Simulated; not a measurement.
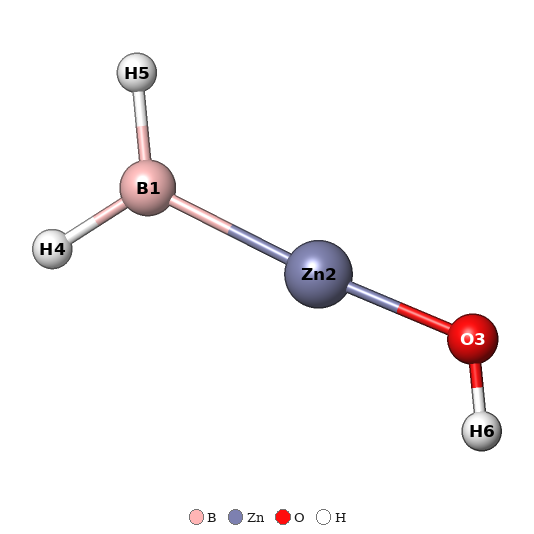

Numbered structure. The computed structure is the end point of a PBE0-D4/def2-TZVP optimisation. No frequency run is at hand to confirm it as a minimum.

Which atoms are bonded, and how long are the bonds?

| bond | length (Å) |
| --- | --- |
| B1–Zn2 | 2.036 |
| B1–H4 | 1.197 |
| B1–H5 | 1.197 |
| Zn2–O3 | 1.783 |
| O3–H6 | 0.958 |

The PBE0-D4/def2-TZVP relaxation behind this (6 atoms in its input) needed 27 s on 2 threads of Intel Xeon Platinum 8259CL. The host was shared with other jobs. The program was a development build.
